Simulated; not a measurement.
Run report: SrVO3, single-point calculation (part 1 of 2)

- system: SrVO3 (Pm-3m, 5 atoms in the cell)
- method: DFT, r2SCAN, plane waves, PAW, spin-polarised

The structure is a generated one, with these elements put on the sites of a known structure type; it need not be a known phase. Figures and captions count atoms from 1; the log counts them from 0 in places.

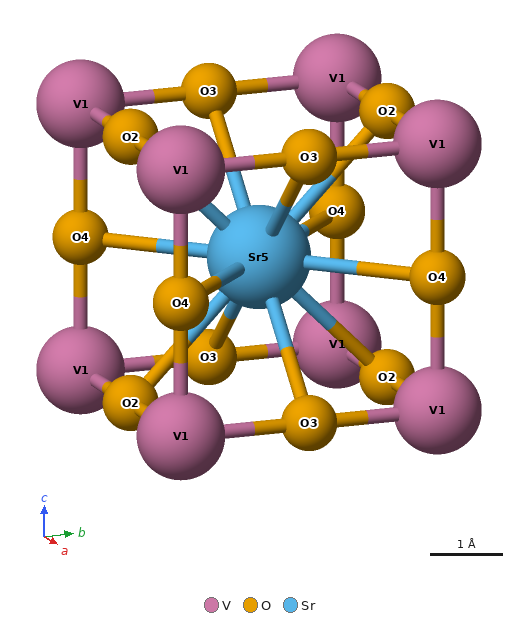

*The input geometry (ball-and-stick view of the cell of the calculation, seen slightly off an axis; atoms are numbered from 1 in the order of the input).*

Input
```yaml
crystal:
  lattice:
    - [3.84139548, 0.0, 0.0]
    - [0.0, 3.84139548, 0.0]
    - [0.0, 0.0, 3.84139548]
  atoms:
    - { symbol: V, position: [0.0, 0.0, 0.0], spin: 0.8 }
    - { symbol: O, position: [0.5, 0.0, 0.0] }
    - { symbol: O, position: [0.0, 0.5, 0.0] }
    - { symbol: O, position: [0.0, 0.0, 0.5] }
    - { symbol: Sr, position: [0.5, 0.5, 0.5] }
kpoints:
  mp_grid: { grid: [6, 6, 6], shift: [0, 0, 0] }
magnetization:
  spin_polarized: true
scf:
  occupations: { method: fermi_dirac }
  mixing: { algorithm: broyden, beta: 0.3, ndim: 2 }
hamiltonian:
  pseudopotentials: { kind: paw }
  xc: r2scan
basis:
  ecutwfc: 500
output:
  forces: true
  stress: true
  eigenvalues: true
  write_density: true
  write_potential: true
  elf: true
  volumetric_format: npy
```

Hardware: 1 thread of an x86-64 CPU, shared host.

Launched with:
```bash
dft run input.yaml --threads 1 --pin off --max-ram 2560MiB --backend cpu --events-out ev --progress --plain --runs-dir out
```

Output
```
Engine: dft, x86_64-unknown-linux-gnu
Pseudopotentials: kind: paw
Pseudopotential: V, paw, valence charge 13, recommended cutoff 500 eV (meta_gga), V.paw
Pseudopotential: O, paw, valence charge 6, recommended cutoff 500 eV (meta_gga), O.paw
Pseudopotential: Sr, paw, valence charge 10, recommended cutoff 500 eV (meta_gga), Sr.paw
Functional definition: r2SCAN
  parameter k0 = 0.174
  parameter k1 = 0.065
  parameter a1 = 4.9479
  exchange = r2scan_x(k0 = k0, k1 = k1, a1 = a1)
  correlation = r2scan_c
Crystal: 5 atoms, lattice volume = 56.685 Å³
Basis set: ecut = 500 eV, 1419 PW (Γ), exchange–correlation on 120×120×120 points (64 copies of the dense FFT grid, shifted against one another)
Bands: 26, of which v1, the nominal top of the filled ones, is band 21 counted from 1 (20 counted from 0)
Symmetry: 48 space group operations
Space group: Pm-3m (ITA 221), of the structure as read, at distance tolerance 3.8e-5 Å
Magnetic group: BNS 221.92 (UNI 1594), of the structure as read, at distance tolerance 3.8e-5 Å
k-points: 20 of 216
Non-local potential: V, projectors of the file, l = 0: 3, l = 1: 2, l = 2: 3, l = 3: 1
Non-local potential: O, projectors of the file, l = 0: 2, l = 1: 2, l = 2: 1
Non-local potential: Sr, projectors of the file, l = 0: 3, l = 1: 2, l = 2: 2
PAW form: soft (Blöchl's): semilocal exchange-correlation on the pseudo side does not see the compensation charge
PAW frozen core: V, regenerated for the run's functional (the file was generated under x = pbe(κ = 0.804, μ = 0.2195149727645171), c = pbe(β = 0.06672455060314922))
PAW frozen core: O, regenerated for the run's functional (the file was generated under x = pbe(κ = 0.804, μ = 0.2195149727645171), c = pbe(β = 0.06672455060314922))
PAW frozen core: Sr, regenerated for the run's functional (the file was generated under x = pbe(κ = 0.804, μ = 0.2195149727645171), c = pbe(β = 0.06672455060314922))
PAW one-centre angular grid: V, 590 points (default); XC on 160 Gauss nodes
PAW one-centre angular grid: O, 302 points (default); XC on 160 Gauss nodes
PAW one-centre angular grid: Sr, 302 points (default); XC on 160 Gauss nodes
Initial density: superposition of atomic densities (chi_scale 0.1, normalization cell, long waves kept (reshape's long-wave potential 0.00 eV rms))
Starting moments: Σ|m| = 0.8 μB on 1 of 5 sites
Initial wavefunctions: pseudopotential atomic-orbital guess
Functional: x = r2scan, c = r2scan; τ floored in thin density (d = 2e-4 eV/Å³)
SCF iter   1: F=—  HF=-8185.835719 eV  |F-HF|=—  |Δ(HF+E_count)|=         —  Δρ=3.04e-2 (↑3.04e-2 ↓2.89e-2)  dr2=2.01e0  dr2_τ=7.70e-2  dr2_m=1.59e-2  M=0.661 μB ∫|m|=0.736 μB  β_m=1.00  ethr=3.10e-3  ⟨swp⟩=7.0  Hψ=5022  notcnv=0
Mixer restart at iter 1: flushing history
preconditioner: auto → Kerker (q_TF=auto, 2.585 Å⁻¹)  [metal: Δε(μ)=0.317 eV  Ē_g=13.859 eV  σ=0.100 eV  W_gap=0.50  n_scr=18 (ndim 2)  ℏωp=27.5 eV  f_vac=0.000  D(μ)=1.45/eV (n_scr^D=6)]
spin=Collinear: Kerker preconditioning applied to the charge; magnetization (m = ρ↑ − ρ↓) channel mixes plain (no charge-response kernel on spin).
SCF iter   2: F=—  HF=-8185.517288 eV  |F-HF|=—  |Δ(HF+E_count)|=   3.18e-1  Δρ=2.16e-2 (↑1.94e-2 ↓2.16e-2)  dr2=9.36e-1  dr2_τ=7.83e-3  dr2_m=5.20e-3  M=0.728 μB ∫|m|=0.785 μB  β_m=0.57  ethr=3.10e-3  ⟨swp⟩=2.0  Hψ=1594  notcnv=0  κ⁻¹=1.0e0(r=1)
preconditioner: auto → Resta (q_TF=auto, 2.585 Å⁻¹)  ε∞=5.1  [insulator: Δε(μ)=0.337 eV  Ē_g=13.493 eV  σ=0.100 eV  W_gap=0.63  n_scr=18 (ndim 2)  ℏωp=27.5 eV  f_vac=0.000  D(μ)=1.55/eV (n_scr^D=6)  ε∞_Penn≈5.1]
spin=Collinear: Resta preconditioning applied to the charge; magnetization (m = ρ↑ − ρ↓) channel mixes plain (no charge-response kernel on spin).
SCF iter   3: F=—  HF=-8185.218244 eV  |F-HF|=—  |Δ(HF+E_count)|=   2.99e-1  Δρ=1.29e-2 (↑1.29e-2 ↓1.15e-2)  dr2=2.37e-1  dr2_τ=4.73e-3  dr2_m=8.38e-3  M=0.793 μB ∫|m|=0.848 μB  β_m=1.00  ethr=2.28e-3  ⟨swp⟩=3.2  Hψ=1815  notcnv=0  κ⁻¹=9.0e-2(r=2)
SCF iter   4: F=—  HF=-8185.295988 eV  |F-HF|=—  |Δ(HF+E_count)|=         —  Δρ=9.32e-3 (↑9.32e-3 ↓6.69e-3)  dr2=9.29e-2  dr2_τ=1.74e-3  dr2_m=9.11e-3  M=0.877 μB ∫|m|=0.977 μB  β_m=1.00  ethr=5.78e-4  ⟨swp⟩=3.0  Hψ=1676  notcnv=0
Mixer restart at iter 4: flushing history
SCF iter   5: F=—  HF=-8185.317522 eV  |F-HF|=—  |Δ(HF+E_count)|=   2.15e-2  Δρ=6.27e-3 (↑6.27e-3 ↓4.92e-3)  dr2=5.50e-2  dr2_τ=8.92e-4  dr2_m=2.01e-3  M=0.913 μB ∫|m|=1.039 μB  β_m=1.00  ethr=2.27e-4  ⟨swp⟩=2.0  Hψ=1177  notcnv=0  κ⁻¹=1.0e0(r=1)
SCF iter   6: F=—  HF=-8185.342309 eV  |F-HF|=—  |Δ(HF+E_count)|=   2.48e-2  Δρ=2.71e-3 (↑2.07e-3 ↓2.71e-3)  dr2=6.16e-3  dr2_τ=1.49e-4  dr2_m=1.41e-3  M=0.962 μB ∫|m|=1.135 μB  β_m=1.00  ethr=1.34e-4  ⟨swp⟩=2.0  Hψ=2045  notcnv=0  κ⁻¹=8.0e-3(r=2)
SCF iter   7: F=—  HF=-8185.347429 eV  |F-HF|=—  |Δ(HF+E_count)|=   5.12e-3  Δρ=9.12e-4 (↑9.12e-4 ↓8.81e-4)  dr2=8.53e-4  dr2_τ=2.80e-5  dr2_m=1.37e-4  M=0.939 μB ∫|m|=1.094 μB  β_m=1.00  ethr=1.50e-5  ⟨swp⟩=2.1  Hψ=1852  notcnv=0  κ⁻¹=1.3e-1(r=2)
SCF iter   8: F=—  HF=-8185.347777 eV  |F-HF|=—  |Δ(HF+E_count)|=   3.48e-4  Δρ=5.87e-4 (↑5.45e-4 ↓5.87e-4)  dr2=4.19e-4  dr2_τ=1.39e-5  dr2_m=5.80e-6  M=0.941 μB ∫|m|=1.095 μB  β_m=1.00  ethr=2.08e-6  ⟨swp⟩=1.1  Hψ=1069  notcnv=0  κ⁻¹=4.1e-2(r=2)
SCF iter   9: F=—  HF=-8185.347985 eV  |F-HF|=—  |Δ(HF+E_count)|=   2.08e-4  Δρ=3.52e-4 (↑3.44e-4 ↓3.52e-4)  dr2=1.56e-4  dr2_τ=5.11e-6  dr2_m=2.47e-7  M=0.942 μB ∫|m|=1.096 μB  β_m=1.00  ethr=1.02e-6  ⟨swp⟩=2.0  Hψ=1350  notcnv=0  κ⁻¹=8.9e-2(r=2)
SCF iter  10: F=—  HF=-8185.348213 eV  |F-HF|=—  |Δ(HF+E_count)|=   2.28e-4  Δρ=1.84e-4 (↑1.42e-4 ↓1.84e-4)  dr2=4.51e-5  dr2_τ=1.02e-6  dr2_m=4.61e-7  M=0.942 μB ∫|m|=1.095 μB  β_m=1.00  ethr=3.79e-7  ⟨swp⟩=2.0  Hψ=1807  notcnv=0  κ⁻¹=9.8e-2(r=2)
SCF iter  11: F=—  HF=-8185.348279 eV  |F-HF|=—  |Δ(HF+E_count)|=   6.57e-5  Δρ=7.93e-5 (↑3.97e-5 ↓7.93e-5)  dr2=4.15e-6  dr2_τ=1.20e-7  dr2_m=7.75e-7  M=0.942 μB ∫|m|=1.096 μB  β_m=1.00  ethr=1.10e-7  ⟨swp⟩=2.0  Hψ=1834  notcnv=0  κ⁻¹=2.9e-1(r=2)
SCF iter  12: F=—  HF=-8185.348282 eV  |F-HF|=—  |Δ(HF+E_count)|=   3.30e-6  Δρ=3.77e-5 (↑3.20e-5 ↓3.77e-5)  dr2=1.48e-6  dr2_τ=3.99e-8  dr2_m=1.17e-7  M=0.942 μB ∫|m|=1.096 μB  β_m=1.00  ethr=1.01e-8  ⟨swp⟩=2.2  Hψ=1833  notcnv=0  κ⁻¹=2.0e-2(r=2)
SCF iter  13: F=—  HF=-8185.348282 eV  |F-HF|=—  |Δ(HF+E_count)|=   2.00e-7  Δρ=1.83e-5 (↑1.83e-5 ↓1.77e-5)  dr2=5.19e-7  dr2_τ=1.05e-8  dr2_m=4.11e-9  M=0.942 μB ∫|m|=1.096 μB  β_m=1.00  ethr=3.61e-9  ⟨swp⟩=2.3  Hψ=1758  notcnv=0  κ⁻¹=1.9e-1(r=2)
SCF iter  14: F=—  HF=-8185.348283 eV  |F-HF|=—  |Δ(HF+E_count)|=   2.75e-7  Δρ=1.24e-5 (↑1.24e-5 ↓1.09e-5)  dr2=1.90e-7  dr2_τ=3.87e-9  dr2_m=1.32e-8  M=0.942 μB ∫|m|=1.097 μB  β_m=1.00  ethr=1.27e-9  ⟨swp⟩=2.0  Hψ=1586  notcnv=0  κ⁻¹=6.4e-2(r=2)
SCF iter  15: F=-8185.348283 eV  HF=-8185.348283 eV  |F-HF|=1.26e-8  |Δ(HF+E_count)|=   1.22e-7  Δρ=4.58e-6 (↑4.58e-6 ↓4.32e-6)  dr2=3.08e-8  dr2_τ=6.89e-10  dr2_m=2.13e-9  M=0.942 μB ∫|m|=1.097 μB  ethr=2.44e-10  ⟨swp⟩=8.1  Hψ=6323  notcnv=0
SCF 1 converged in 15 iterations: F = -8185.348283 eV  dr2 = 3.08e-8
  greatest PAW one-centre occupation: 1.000 electrons in one spin orbital (limit 2), on the V atom at site 0 (counted from 0), in its partial waves of l = 1
```

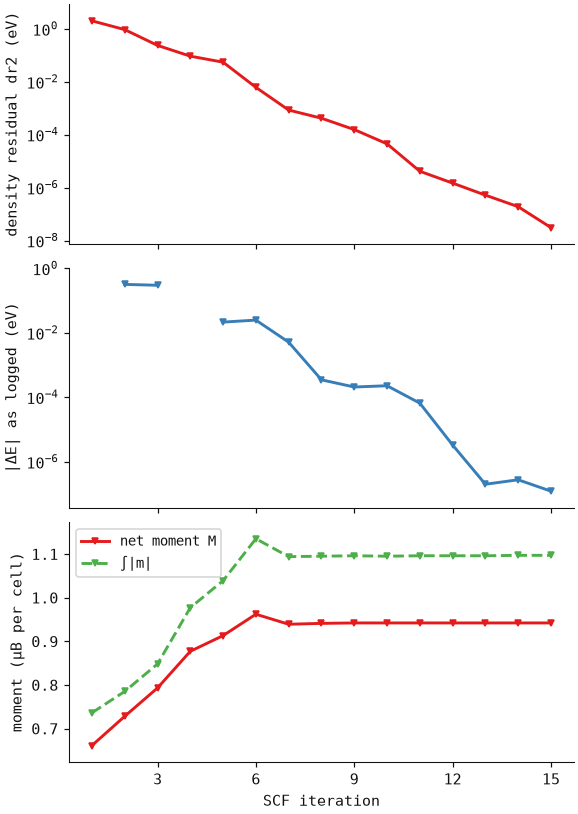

*Convergence of the self-consistent field: density residual dr2, size of the energy change and magnetic moment against the SCF iteration.*

The residual falls at every step. The net moment goes from 0.7 to 0.9 μB per cell.

```
this state was not tested for a lower state beside it, because the mixer in use, unlike msr1, does not test its closes by its own steps (another_mixer; see scf.mixing.algorithm and scf.lower_state_search)
SCF converged after 15 iterations
Magnetization: 0.9425 μB (20.9712 up, 20.0288 down)
Absolute magnetization: 1.0959 μB (∫|ρ↑−ρ↓|, with the PAW one-centre terms)
Spin contamination: 0.0213 ħ² per cell (⟨S²⟩ above its minimum at these occupations)
Per-site moments (μB) at R_I (Å): [(0.7753084463241475, 0.79228781775), (-0.02177862029067943, 0.79228781775), (-0.02177862029067951, 0.79228781775), (-0.0217786202906796, 0.79228781775), (0.00033975843436968964, 1.1204641771650332)]
Free energy (F): -8185.348283 eV
Harris-Foulkes:  -8185.348283 eV  (|F-HF|=1.26e-8)
Internal energy: -8185.287065 eV  (E = F + TS)
E sigma→0 (E₀):  -8185.317674 eV
Entropy (-TS):   -0.061218 eV (-12.244 meV/atom)
Fermi energy:    12.292444 eV
--- Per-component energies (eV) ---
  E_band       = -258.483367
  E_kinetic    = 1114.750714
  E_local      = -2639.113496  (includes V_loc(G=0)·N_el)
  E_nonlocal   = 292.987186
  E_hartree    = 982.898249
  E_xc         = -514.137529
  E_vxc        = -683.696164  (∫ρ·V_xc dr)
  E_paw        = -4313.511839  (= ΣΔE_a)
  E_vpaw       = -351.145594  (= ΣTr[D̂ρ^β])
  E_aug_tail   = 0.003313  (compensation charges beyond the density's cutoff)
  E_vtau       = 41.938195  (kinetic-family band-sum trace: ∫τ·v_τ [+ j·A + Jᵃ·Aᵃ] dr)
  E_ewald      = -3108.656024
  E_core_change = -0.507640  (= ΣΔE_core)
  E_smearing   = -0.061218  (= −TS)
  E_closure    = 0.000000  (closes the sum)
  Σ components = -8185.348283   (vs F -8185.348283, Δ=0.00e0)
--- Forces (eV/Å), atoms counted from 1 ---
  atom   1  V     -0.00000000    -0.00000000    -0.00000000
  atom   2  O      0.00000000    -0.00000000    -0.00000000
  atom   3  O      0.00000000     0.00000000     0.00000000
  atom   4  O      0.00000000     0.00000000     0.00000000
  atom   5  Sr     0.00000000    -0.00000000    -0.00000000
  max |Σ_I F_I| component: 4.94e-29 eV/Å
```

Run time: the run behind this (5 atoms in its input) took 9.4 s on one thread (processor not recorded). The program was a development build.
